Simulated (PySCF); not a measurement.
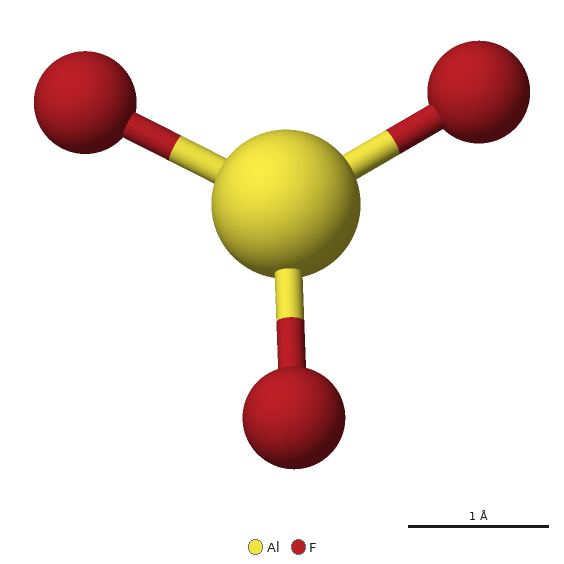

Figure made from data computed with PySCF.

Which formula does it have?

AlF₃, 4 atoms: 1 aluminium and 3 fluorine.

Give the symmetry (Schoenflies symbol).

D3h.

How many bonds of each kind are drawn?

3 Al–F. Sticks follow a distance rule.

Time and hardware: the PySCF run behind this (4 atoms in its input) took 13 s on 4 threads (processor not recorded).
